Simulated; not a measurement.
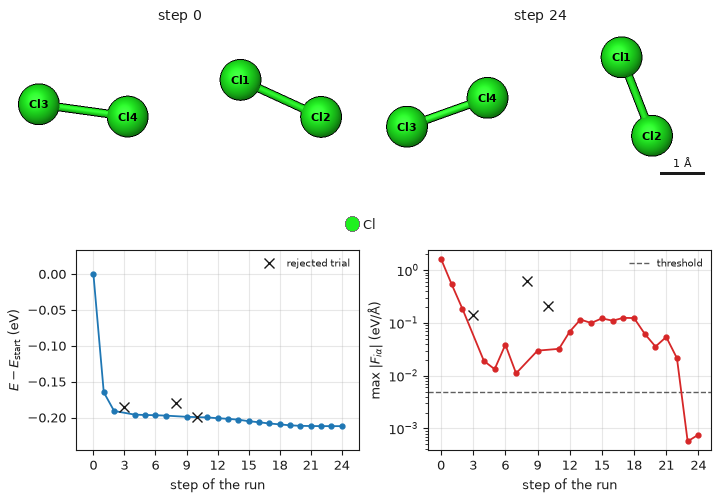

First and last geometry of a relaxation of Cl4, with the history of the run. A ball-and-stick model, seen face on.

Theory: RKS PBE0-D4/def2-TZVP. Set-up: force threshold 0.005 eV/Å; at most 200 steps.

Q: Read the history and describe the run.

A: It converged. Over 21 accepted moves (24 points after the start) the energy falls by 0.212 eV. The largest force component goes from 1.6 to 0.00076 eV/Å. The line search rejected the trial steps at points 3, 8, 10 of the run, counted from 0. Cl2 moves most after the best rigid fit: 0.81 Å. Among the contacts that change: Cl1–Cl4 2.756 → 3.251 Å, Cl3–Cl4 2.085 → 1.987 Å, Cl1–Cl2 2.072 → 1.981 Å.

```csv
step,"E − E(0), eV","largest force component, eV/Å",note
0,0.0000,1.6458,
1,-0.1646,0.5384,
2,-0.1907,0.1850,
3,-0.1856,0.1416,rejected
4,-0.1958,0.0191,
5,-0.1963,0.0133,
6,-0.1966,0.0388,
7,-0.1972,0.0111,
8,-0.1799,0.6259,rejected
9,-0.1988,0.0299,
10,-0.1985,0.2139,rejected
11,-0.1997,0.0324,
12,-0.2007,0.0686,
13,-0.2016,0.1164,
14,-0.2028,0.1001,
15,-0.2049,0.1224,
16,-0.2064,0.1107,
17,-0.2081,0.1253,
18,-0.2094,0.1242,
19,-0.2107,0.0622,
20,-0.2114,0.0357,
21,-0.2117,0.0544,
22,-0.2118,0.0215,
23,-0.2118,0.0006,
24,-0.2118,0.0008,
```

Limits of the set-up: the start holds two separate molecules, 2.8 Å apart at their closest, whose relative position is a soft coordinate.

Timing: the PBE0-D4/def2-TZVP relaxation behind this (4 atoms in its input) took 38 s (wall time) on 4 threads of Arm Neoverse V2. Command: `dft run in.yaml --threads 4 --pin off --events-out ev --progress --plain --max-ram 9574MiB`. The host was shared, and the program was a development build.
